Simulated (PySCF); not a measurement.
C₄H₁₁NSi

```yaml
atoms:
  - { symbol: C, position_ang: [2.3340, -0.0043, 0.1049] }
  - { symbol: N, position_ang: [1.2442, 0.5291, 0.3283] }
  - { symbol: Si, position_ang: [-0.4835, 0.3889, -0.1603] }
  - { symbol: C, position_ang: [-0.5603, 2.0058, -1.0651] }
  - { symbol: C, position_ang: [-1.5242, 0.1165, 1.4870] }
  - { symbol: C, position_ang: [-1.6814, -1.4011, 1.9035] }
  - { symbol: H, position_ang: [3.1797, 0.3084, 0.6736] }
  - { symbol: H, position_ang: [2.3959, -0.7250, -0.6765] }
  - { symbol: H, position_ang: [-0.8777, -0.8002, -0.8769] }
  - { symbol: H, position_ang: [-1.4165, 2.0670, -1.7973] }
  - { symbol: H, position_ang: [0.2946, 2.1685, -1.7349] }
  - { symbol: H, position_ang: [-0.5263, 2.8810, -0.3931] }
  - { symbol: H, position_ang: [-2.4153, 0.7041, 1.3700] }
  - { symbol: H, position_ang: [-1.0826, 0.5102, 2.3655] }
  - { symbol: H, position_ang: [-2.3014, -1.7387, 2.7672] }
  - { symbol: H, position_ang: [-2.0609, -1.8657, 0.9352] }
  - { symbol: H, position_ang: [-0.6881, -1.8389, 2.0173] }
```

Geometry: GFN2-xTB, MD frame at 250 fs, 400 K.

Computed with PySCF 2.14.0, PBE0/pcSseg-1, SCF density, gas phase, non-relativistic.

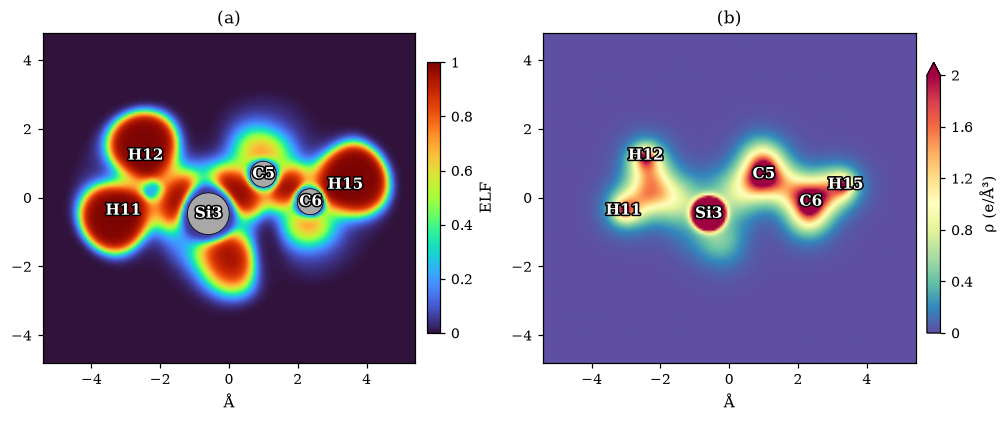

Figure 1. (a) electron localisation function; (b) electron density on the plane of atoms Si3, C5 and C6. Grey discs cover the atomic cores in the ELF map.

What do the fields say about this system?

Atoms in the plane: Si, C and H.
C–C (1.58 Å): the density is about 1.4 e/Å³ at the midpoint; the ELF peaks at about 0.95 between the atoms (a shared electron pair).
C–Si (1.97 Å): ρ is about 0.85 e/Å³ halfway; the ELF peaks at about 0.95 between the atoms (a shared electron pair).

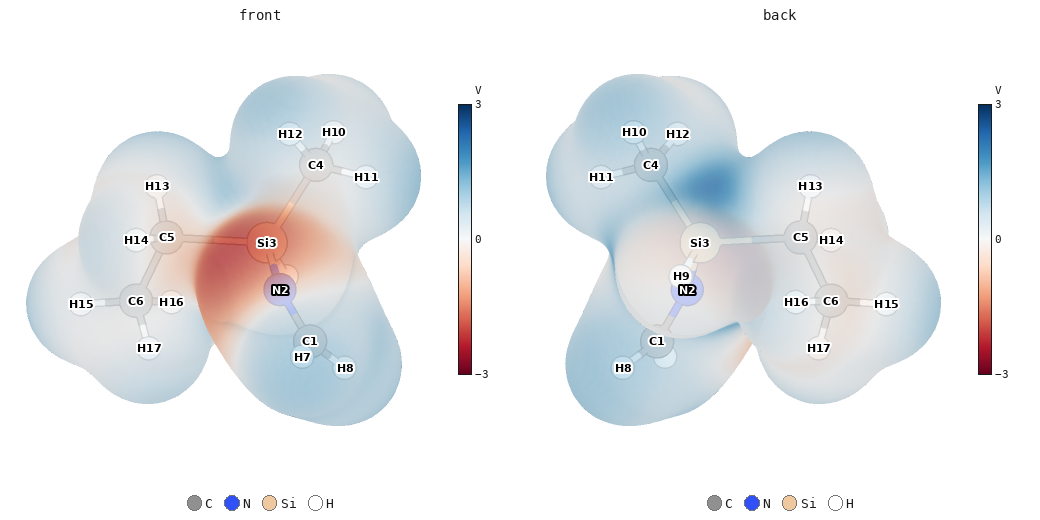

Figure 2. The molecular electrostatic potential painted on the density surface at 0.004 e/bohr³, seen from the front and from behind; the colour scale runs from red (negative) to blue (positive).

Describe the electrostatic potential map.

The most negative region (about −2.0 V) lies over N2, the most positive (about +1.9 V) over Si3. N2 is a likely acceptor of a hydrogen bond.

Time and hardware: the PBE0/pcSseg-1 NMR shielding run behind this (17 atoms in its input) took 70 s (wall time) on one thread of Intel Xeon at 2.5 GHz, with a peak memory of 0.75 GiB. The host was shared, so the time is rough.
